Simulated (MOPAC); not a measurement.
# Geometry relaxation, with input and output: C$_{5}$H$_{13}$BO$_{2}$Si (part 2 of 2)

C$_{5}$H$_{13}$BO$_{2}$Si, SMILES C=C1C[BH-](O[SiH3])[O+](C)C1; PM3, closed shell, COSMO solvent methanol (MOPAC 23.2.5). The geometry: force field.

Geometry of the input (Å):
```
C  -1.9933  -2.0491  0.4056
C  -1.1551  -1.0630  0.0689
C  -0.2142  -1.1505  -1.0615
B  0.4661  0.2967  -0.9990
O  1.9533  0.2113  -1.1056
Si 2.6889  -0.2688  0.3907
O  0.0238  0.9715  0.2801
C  -0.3255  2.3300  0.0482
C  -1.0934  0.2428  0.7844
H  -2.0040  -2.9797  -0.1536
H  -2.6741  -1.9324  1.2430
H  0.5159  -1.9727  -0.9084
H  -0.7637  -1.2927  -2.0167
H  0.0811  0.8930  -1.9639
H  2.6694  0.8609  1.3324
H  4.0853  -0.6541  0.1401
H  1.9808  -1.4106  0.9903
H  -0.6292  2.8104  1.0044
H  -1.1600  2.4416  -0.6845
H  0.5578  2.8982  -0.3206
H  -0.9343  0.0581  1.8687
H  -2.0757  0.7590  0.6573
```

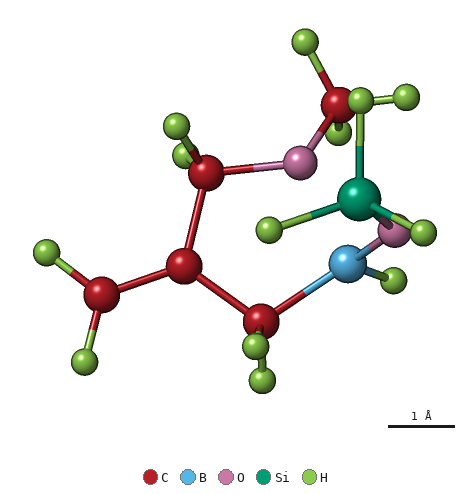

**Figure 1.** The geometry at step 27 of the log (ball-and-stick view, seen at a tilt).

### Output, continued
```
  ATOM NO.   TYPE          CHARGE      No. of ELECS.   s-Pop       p-Pop
    1          C          -0.198089        4.1981     1.18143     3.01666
    2          C          -0.092293        4.0923     1.19629     2.89601
    3          C          -0.185382        4.1854     1.14329     3.04209
    4          B          -0.086288        3.0863     1.00250     2.08379
    5          O          -0.367975        6.3680     1.71443     4.65354
    6         Si           0.622528        3.3775     0.92832     2.44915
    7          O          -0.104628        6.1046     1.79318     4.31144
    8          C           0.027027        3.9730     1.14508     2.82790
    9          C           0.063058        3.9369     1.16070     2.77625
   10          H           0.091316        0.9087     0.90868
   11          H           0.090655        0.9093     0.90934
   12          H           0.090992        0.9090     0.90901
   13          H           0.073196        0.9268     0.92680
   14          H           0.006168        0.9938     0.99383
   15          H          -0.123066        1.1231     1.12307
   16          H          -0.123073        1.1231     1.12307
   17          H          -0.114501        1.1145     1.11450
   18          H           0.053122        0.9469     0.94688
   19          H           0.049867        0.9501     0.95013
   20          H           0.070223        0.9298     0.92978
   21          H           0.078549        0.9215     0.92145
   22          H           0.078594        0.9214     0.92141
 DIPOLE           X         Y         Z       TOTAL
 POINT-CHG.    -1.981     1.462     2.665     3.628
 HYBRID        -0.520    -0.082     0.258     0.586
 SUM           -2.501     1.380     2.923     4.087

          ATOMIC ORBITAL ELECTRON POPULATIONS

     Atom    s        px        py        pz
    1  C   1.18143   1.00445   0.98551   1.02669
    2  C   1.19629   0.97208   0.95075   0.97317
    3  C   1.14329   0.99891   1.07335   0.96983
    4  B   1.00250   0.63424   0.75890   0.69065
    5  O   1.71443   1.40111   1.68025   1.57218
    6 Si   0.92832   0.81295   0.83708   0.79912
    7  O   1.79318   1.39585   1.20755   1.70804
    8  C   1.14508   1.01402   0.80239   1.01148
    9  C   1.16070   0.90890   0.90061   0.96673
   10  H   0.90868
   11  H   0.90934
   12  H   0.90901
   13  H   0.92680
   14  H   0.99383
   15  H   1.12307
   16  H   1.12307
   17  H   1.11450
   18  H   0.94688
   19  H   0.95013
   20  H   0.92978
   21  H   0.92145
   22  H   0.92141

 *                    *
 * JOB ENDED NORMALLY *
 *                    *

 TOTAL JOB TIME:             0.77 SECONDS

 == MOPAC DONE ==
```

### Trajectory as extended XYZ (Å, eV, eV/Å), 10 of the 50 frames kept, from step=0 to step=49
```
22
Properties=species:S:1:pos:R:3:forces:R:3 step=0 energy=-4.63933
C    -1.9933   -2.0491    0.4056    0.3154   0.5701   0.0349
C    -1.1551   -1.0630    0.0689   -0.7890  -1.0920   0.0792
C    -0.2142   -1.1505   -1.0615   -0.0673  -0.0839   0.2235
B     0.4661    0.2967   -0.9990    2.3864  -1.2049  -4.8061
O     1.9533    0.2113   -1.1056   -0.9653   0.3407   1.7138
Si    2.6889   -0.2688    0.3907   -0.4857   0.3276  -1.3362
O     0.0238    0.9715    0.2801    0.7039   1.2367   1.7971
C    -0.3255    2.3300    0.0482   -0.5357   2.2274   0.0051
C    -1.0934    0.2428    0.7844   -1.8605  -1.2714   1.1410
H    -2.0040   -2.9797   -0.1536   -0.1370  -0.0265   0.1310
H    -2.6741   -1.9324    1.2430   -0.0751  -0.2209  -0.0382
H     0.5159   -1.9727   -0.9084   -0.2371   0.0167  -0.2124
H    -0.7637   -1.2927   -2.0167    0.2604  -0.2474   0.2232
H     0.0811    0.8930   -1.9639    0.4088   0.0975   0.3373
H     2.6694    0.8609    1.3324    0.1071   0.2822   0.3740
H     4.0853   -0.6541    0.1401    0.3778  -0.0838  -0.0964
H     1.9808   -1.4106    0.9903   -0.0957  -0.3723   0.3075
H    -0.6292    2.8104    1.0044    0.1014  -0.3481  -0.2870
H    -1.1600    2.4416   -0.6845    0.3965  -0.0404   0.3001
H     0.5578    2.8982   -0.3206   -0.2239  -0.5736   0.0952
H    -0.9343    0.0581    1.8687    0.1823   0.3418  -0.0773
H    -2.0757    0.7590    0.6573    0.2322   0.1246   0.0908
22
Properties=species:S:1:pos:R:3:forces:R:3 step=5 energy=-5.45181
C    -1.9973   -2.0508    0.4203    0.1553   0.0885  -0.1368
C    -1.1645   -1.0664    0.0816    0.1007  -0.5672  -0.3780
C    -0.2130   -1.1654   -1.0615   -0.2582   0.2566   0.0010
B     0.5310    0.2400   -1.1978    0.4953  -0.1373   0.0718
O     1.9362    0.2667   -1.0302   -0.7471   0.4343  -0.3795
Si    2.6810   -0.2807    0.3807    0.0900  -0.0317   0.4315
O     0.0155    0.9900    0.2864   -0.0598   0.4182  -0.0619
C    -0.3347    2.3733    0.0741   -0.1610  -0.2393   0.0729
C    -1.1084    0.2288    0.8109   -0.4018   0.1635   0.0140
H    -2.0172   -2.9902   -0.1329   -0.0804   0.1153   0.1547
H    -2.6844   -1.9537    1.2513   -0.0942  -0.1187   0.0586
H     0.5037   -1.9917   -0.9244   -0.0476  -0.1561   0.0336
H    -0.7570   -1.3369   -2.0094   -0.0208  -0.2774   0.0951
H     0.1112    0.9273   -2.0279    0.3678   0.0575  -0.2136
H     2.6808    0.8644    1.3681    0.1423  -0.1105   0.0520
H     4.1035   -0.6640    0.1111    0.0083   0.0067  -0.0977
H     1.9812   -1.4409    1.0328    0.0784  -0.0498   0.0350
H    -0.6311    2.8222    1.0285    0.0167  -0.0144  -0.0150
H    -1.1461    2.4488   -0.6618   -0.0241   0.1495   0.0578
H     0.5613    2.8620   -0.3149    0.1324  -0.0771   0.0447
H    -0.9268    0.0798    1.8894    0.1296   0.1381   0.0406
H    -2.0738    0.7737    0.6818    0.1781  -0.0487   0.1192
22
Properties=species:S:1:pos:R:3:forces:R:3 step=11 energy=-5.56281
C    -1.9945   -2.0530    0.4281   -0.1659   0.2552   0.3845
C    -1.1609   -1.0751    0.0766   -0.1262  -0.1650  -0.1218
C    -0.2214   -1.1739   -1.0686    0.0609  -0.1545  -0.2170
B     0.5467    0.2223   -1.2314   -0.2743   0.1179  -0.2162
O     1.9029    0.3417   -0.9795    0.0527   0.0076   0.0696
Si    2.6871   -0.2924    0.3878   -0.0160   0.0780   0.1536
O    -0.0090    1.0060    0.2401   -0.1120  -0.4737   0.0998
C    -0.3394    2.3746    0.0930    0.0220   0.3797  -0.9144
C    -1.1129    0.2290    0.7983    0.0656   0.2081   0.1836
H    -2.0405   -2.9966   -0.0905    0.0183  -0.2244  -0.1672
H    -2.6903   -1.9717    1.2673    0.1598   0.0226  -0.1547
H     0.4825   -2.0177   -0.9099    0.0005   0.0917   0.0409
H    -0.7695   -1.4321   -2.0007    0.0559   0.0668   0.1637
H     0.2160    0.9143   -2.1128    0.1615  -0.1869   0.1116
H     2.7287    0.8128    1.4158    0.1424  -0.0930   0.0436
H     4.0979   -0.6714    0.0420   -0.0403   0.0122  -0.0567
H     2.0038   -1.4694    1.0336    0.0742  -0.0091  -0.0512
H    -0.6208    2.8184    1.0378   -0.0908   0.1037   0.4473
H    -1.1490    2.5097   -0.6495    0.1933   0.0558   0.2136
H     0.5907    2.8260   -0.2865   -0.1736  -0.0356   0.1139
H    -0.8893    0.1176    1.8784    0.0779  -0.0135  -0.1007
H    -2.0695    0.7804    0.7141   -0.0862  -0.0433  -0.0258
22
Properties=species:S:1:pos:R:3:forces:R:3 step=16 energy=-5.60964
C    -1.9963   -2.0558    0.4364   -0.0973   0.1236   0.1433
C    -1.1664   -1.0811    0.0704   -0.0488   0.1366   0.0691
C    -0.2266   -1.1846   -1.0743    0.1926  -0.0205   0.1411
B     0.5383    0.2131   -1.2422    0.0182   0.1072  -0.1148
O     1.8838    0.3689   -0.9442   -0.0554  -0.0494   0.0963
Si    2.6949   -0.2881    0.3968   -0.0721  -0.0014   0.0052
O    -0.0276    1.0010    0.2164    0.1652   0.0758  -0.2561
C    -0.3378    2.3880    0.0840    0.1046   0.0242  -0.1024
C    -1.1087    0.2350    0.7904   -0.3325  -0.2064   0.0577
H    -2.0466   -3.0021   -0.0874    0.0137  -0.0942  -0.0519
H    -2.6828   -1.9670    1.2764    0.0637   0.0107  -0.0479
H     0.4834   -2.0174   -0.8914    0.0302   0.0589  -0.0060
H    -0.7762   -1.4595   -1.9852   -0.0758  -0.0079  -0.1904
H     0.2755    0.8886   -2.1504   -0.0228  -0.1265   0.1155
H     2.7732    0.7699    1.4632    0.1145  -0.0286   0.0378
H     4.0865   -0.6693   -0.0131    0.0047   0.0198  -0.0191
H     2.0256   -1.4885    1.0052    0.0541  -0.0402   0.0017
H    -0.6107    2.8026    1.0554   -0.0107   0.0428   0.1524
H    -1.1467    2.5587   -0.6336   -0.0081   0.0288  -0.0637
H     0.6029    2.8273   -0.2686   -0.0966   0.0103   0.0098
H    -0.8573    0.1241    1.8598    0.0559  -0.0262   0.0335
H    -2.0766    0.7727    0.7218    0.0026  -0.0374  -0.0112
22
Properties=species:S:1:pos:R:3:forces:R:3 step=22 energy=-5.63462
C    -1.9971   -2.0544    0.4518    0.0486   0.1055   0.0105
C    -1.1713   -1.0828    0.0653    0.0014   0.0338   0.0154
C    -0.2251   -1.1950   -1.0782   -0.0332   0.0096  -0.0374
B     0.5357    0.2040   -1.2619    0.0091  -0.0772   0.1245
O     1.8487    0.4044   -0.8757   -0.0363   0.0187  -0.0252
Si    2.7013   -0.2998    0.4084    0.0042  -0.0247   0.0525
O    -0.0483    1.0074    0.1550    0.0073   0.0640   0.0199
C    -0.3373    2.4029    0.0848   -0.1023  -0.0214   0.0139
C    -1.1142    0.2365    0.7759    0.0514  -0.1099  -0.0443
H    -2.0450   -3.0091   -0.0583    0.0016  -0.0731  -0.0355
H    -2.6687   -1.9584    1.3002   -0.0002   0.0224  -0.0172
H     0.5005   -2.0103   -0.8895   -0.0181  -0.0200  -0.0034
H    -0.7736   -1.4711   -1.9986    0.0491  -0.0187   0.0525
H     0.3093    0.8371   -2.1919   -0.0707   0.0813  -0.0889
H     2.8521    0.7080    1.5161    0.0362  -0.0278  -0.0010
H     4.0753   -0.6477   -0.0861    0.0130  -0.0164  -0.0019
H     2.0686   -1.5327    0.9883    0.0410  -0.0288   0.0083
H    -0.5943    2.7733    1.0845   -0.0112   0.0101  -0.0575
H    -1.1419    2.6194   -0.6284   -0.0086  -0.0128   0.0500
H     0.5981    2.8542   -0.2546    0.0460   0.0093  -0.0131
H    -0.8126    0.1238    1.8341   -0.0160   0.0308  -0.0135
H    -2.0890    0.7583    0.7362   -0.0123   0.0452  -0.0087
22
Properties=species:S:1:pos:R:3:forces:R:3 step=27 energy=-5.64009
C    -1.9902   -2.0521    0.4499   -0.0090   0.0373   0.0095
C    -1.1660   -1.0808    0.0615   -0.0079  -0.0043   0.0095
C    -0.2202   -1.1993   -1.0800   -0.0141   0.0555   0.0009
B     0.5296    0.2064   -1.2573   -0.0001  -0.0417   0.0023
O     1.8381    0.4104   -0.8586    0.0379  -0.0009   0.0183
Si    2.7029   -0.3131    0.4097    0.0385   0.0056  -0.0147
O    -0.0485    1.0160    0.1544    0.0047  -0.0214   0.0053
C    -0.3470    2.4086    0.0802    0.0134   0.0203  -0.0033
C    -1.1121    0.2390    0.7700    0.0001  -0.0124   0.0071
H    -2.0378   -3.0146   -0.0505    0.0109   0.0125  -0.0058
H    -2.6655   -1.9425    1.2930   -0.0175  -0.0112   0.0084
H     0.5008   -2.0167   -0.8880    0.0394  -0.0159   0.0183
H    -0.7624   -1.4838   -1.9997    0.0006  -0.0025   0.0062
H     0.2787    0.8412   -2.1878    0.0259   0.0162   0.0013
H     2.8831    0.6822    1.5247   -0.0042  -0.0242  -0.0061
H     4.0761   -0.6499   -0.1021   -0.0203  -0.0156  -0.0161
H     2.0959   -1.5596    0.9903    0.0101   0.0032  -0.0178
H    -0.6007    2.7835    1.0772   -0.0080   0.0142   0.0133
H    -1.1596    2.6202   -0.6227   -0.0181  -0.0067  -0.0203
H     0.5896    2.8595   -0.2637   -0.0387   0.0031  -0.0118
H    -0.8114    0.1347    1.8290   -0.0270  -0.0043  -0.0034
H    -2.0852    0.7654    0.7272   -0.0166  -0.0068  -0.0009
22
Properties=species:S:1:pos:R:3:forces:R:3 step=33 energy=-5.64764
C    -1.9975   -2.0436    0.4400    0.0284  -0.0047   0.0009
C    -1.1665   -1.0723    0.0671    0.0046   0.0011   0.0233
C    -0.2030   -1.1959   -1.0597   -0.0159   0.0065   0.0103
B     0.5379    0.2132   -1.2361   -0.0065   0.0178   0.0119
O     1.8397    0.4340   -0.8242   -0.0159  -0.0438  -0.0289
Si    2.7299   -0.3427    0.3930   -0.0194  -0.0088  -0.0197
O    -0.0554    1.0288    0.1717   -0.0333  -0.0487  -0.0015
C    -0.3772    2.4136    0.0551   -0.0381   0.0019   0.0102
C    -1.1244    0.2470    0.7753   -0.0169   0.0089   0.0005
H    -2.0251   -2.9999   -0.0718   -0.0254  -0.0349  -0.0002
H    -2.6851   -1.9502    1.2750   -0.0168   0.0197  -0.0074
H     0.5225   -2.0072   -0.8485    0.0083   0.0225   0.0140
H    -0.7362   -1.5026   -1.9780    0.0385   0.0345  -0.0078
H     0.2828    0.8531   -2.1636    0.0318  -0.0184   0.0064
H     2.9239    0.6071    1.5426    0.0518  -0.0122  -0.0051
H     4.0740   -0.6797   -0.1830    0.0502   0.0101   0.0202
H     2.1370   -1.6080    0.9436   -0.0148  -0.0101  -0.0156
H    -0.6206    2.8154    1.0435   -0.0383   0.0160   0.0168
H    -1.1989    2.5890   -0.6474   -0.0489  -0.0045   0.0065
H     0.5407    2.8737   -0.3187    0.0544   0.0087  -0.0202
H    -0.8457    0.1389    1.8400    0.0087   0.0243  -0.0150
H    -2.1028    0.7642    0.7189    0.0132   0.0141   0.0001
22
Properties=species:S:1:pos:R:3:forces:R:3 step=38 energy=-5.65656
C    -2.0026   -2.0399    0.4283   -0.0448   0.0039  -0.0004
C    -1.1688   -1.0620    0.0805    0.0033   0.0250  -0.0150
C    -0.1733   -1.1825   -1.0180   -0.0111   0.0239  -0.0045
B     0.5525    0.2302   -1.1980    0.0333   0.0179   0.0161
O     1.8519    0.4549   -0.7794    0.0456  -0.0394   0.0140
Si    2.7741   -0.4003    0.3597    0.0324   0.0154   0.0101
O    -0.0862    1.0546    0.1886    0.0023   0.0131  -0.0021
C    -0.4381    2.4281    0.0208    0.0054  -0.0073   0.0004
C    -1.1550    0.2639    0.7791    0.0112  -0.0003  -0.0120
H    -2.0144   -2.9989   -0.0814    0.0104   0.0000   0.0072
H    -2.7254   -1.9464    1.2327   -0.0018   0.0198   0.0221
H     0.5663   -1.9691   -0.7685   -0.0027  -0.0467  -0.0080
H    -0.6667   -1.5063   -1.9515    0.0066  -0.0165   0.0047
H     0.3168    0.8595   -2.1364   -0.0184   0.0155   0.0137
H     3.0315    0.4643    1.5643   -0.0106  -0.0089  -0.0302
H     4.1008   -0.7062   -0.2711    0.0476   0.0126  -0.0150
H     2.2017   -1.7032    0.8383   -0.0294  -0.0022   0.0104
H    -0.6678    2.8711    0.9962   -0.0083  -0.0266  -0.0045
H    -1.2851    2.5524   -0.6629   -0.0103   0.0316  -0.0134
H     0.4641    2.8866   -0.3976   -0.0364  -0.0067   0.0108
H    -0.8897    0.1748    1.8485    0.0056  -0.0088  -0.0069
H    -2.1343    0.7751    0.7031   -0.0298  -0.0156   0.0025
22
Properties=species:S:1:pos:R:3:forces:R:3 step=44 energy=-5.66023
C    -2.0099   -2.0332    0.4258   -0.0190   0.0041  -0.0005
C    -1.1732   -1.0573    0.0787   -0.0044   0.0044  -0.0047
C    -0.1639   -1.1784   -1.0062   -0.0074   0.0065  -0.0009
B     0.5645    0.2357   -1.1814    0.0077  -0.0019  -0.0011
O     1.8739    0.4439   -0.7844    0.0027   0.0013  -0.0090
Si    2.7989   -0.4171    0.3474    0.0087  -0.0021   0.0083
O    -0.1007    1.0641    0.1985    0.0069   0.0041   0.0021
C    -0.4639    2.4320    0.0151   -0.0129  -0.0048   0.0068
C    -1.1698    0.2675    0.7778    0.0161  -0.0015  -0.0013
H    -2.0137   -2.9982   -0.0720   -0.0041   0.0031   0.0009
H    -2.7378   -1.9286    1.2247   -0.0059  -0.0009   0.0077
H     0.5681   -1.9704   -0.7475    0.0053  -0.0109  -0.0036
H    -0.6449   -1.5050   -1.9452   -0.0027  -0.0001  -0.0055
H     0.3203    0.8754   -2.1113    0.0008  -0.0102  -0.0035
H     3.0507    0.4391    1.5562   -0.0012   0.0097   0.0002
H     4.1312   -0.7095   -0.2832    0.0036  -0.0079  -0.0009
H     2.2078   -1.7162    0.8188    0.0219  -0.0047   0.0013
H    -0.6953    2.8753    0.9892   -0.0104   0.0028   0.0003
H    -1.3134    2.5505   -0.6678    0.0051   0.0011  -0.0040
H     0.4333    2.8939   -0.4082   -0.0108   0.0029   0.0084
H    -0.9056    0.1743    1.8471   -0.0026   0.0034   0.0023
H    -2.1543    0.7698    0.7016    0.0027   0.0017  -0.0032
22
Properties=species:S:1:pos:R:3:forces:R:3 step=49 energy=-5.66093
C    -2.0151   -2.0292    0.4254    0.0030   0.0002   0.0023
C    -1.1751   -1.0565    0.0770    0.0022  -0.0018   0.0038
C    -0.1645   -1.1798   -1.0062    0.0002  -0.0040   0.0043
B     0.5685    0.2324   -1.1809   -0.0038  -0.0008  -0.0005
O     1.8802    0.4371   -0.7915   -0.0028  -0.0093   0.0084
Si    2.8057   -0.4159    0.3468    0.0036  -0.0058  -0.0028
O    -0.1016    1.0660    0.1995    0.0044  -0.0030  -0.0019
C    -0.4712    2.4330    0.0203    0.0087  -0.0033  -0.0071
C    -1.1698    0.2675    0.7768   -0.0027   0.0004   0.0017
H    -2.0198   -2.9954   -0.0699   -0.0119   0.0005  -0.0024
H    -2.7408   -1.9217    1.2262   -0.0066  -0.0018  -0.0035
H     0.5636   -1.9764   -0.7499    0.0011   0.0042   0.0029
H    -0.6446   -1.5027   -1.9473   -0.0071   0.0032   0.0020
H     0.3218    0.8686   -2.1122    0.0041   0.0139   0.0026
H     3.0512    0.4491    1.5510    0.0045   0.0034  -0.0017
H     4.1394   -0.7158   -0.2781    0.0000   0.0122  -0.0043
H     2.2216   -1.7160    0.8232    0.0042  -0.0002   0.0054
H    -0.7118    2.8730    0.9943   -0.0125  -0.0108  -0.0046
H    -1.3155    2.5503   -0.6690    0.0006  -0.0014  -0.0031
H     0.4257    2.9027   -0.3936    0.0066  -0.0006  -0.0020
H    -0.9086    0.1740    1.8469    0.0039   0.0019  -0.0013
H    -2.1546    0.7692    0.6990    0.0002   0.0029   0.0017
```

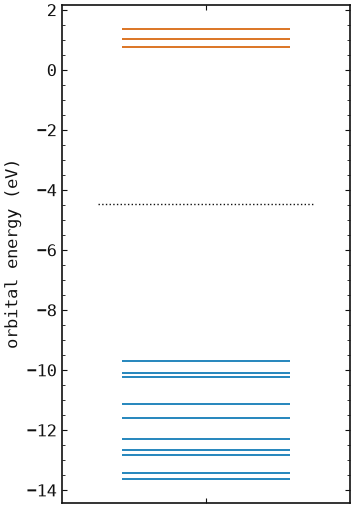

**Figure 2.** Orbital energies near the frontier; the dotted line parts filled from empty levels, and levels within 0.02 eV of each other stand side by side. Highest filled −9.70 eV, lowest empty 0.76 eV, 10.46 eV apart.
